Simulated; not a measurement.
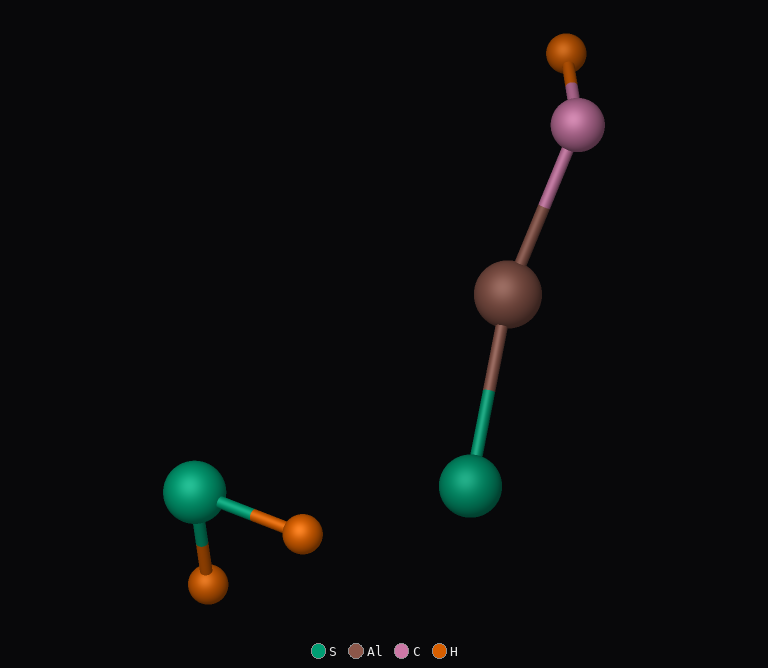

The computed structure is the end point of a PBE-D4/def2-SVP optimisation. No frequency run is at hand to confirm it as a minimum. Method: RKS PBE-D4/def2-SVP.

Computed properties:

The species is CH3AlS2.
- dipole moment: 1.47 D
- dispersion correction: −15.8 kJ/mol

The run behind this (7 atoms in its input) took 34 s of wall time on 2 threads of AMD EPYC 7B13. The host was shared with other jobs. The program was a development build.
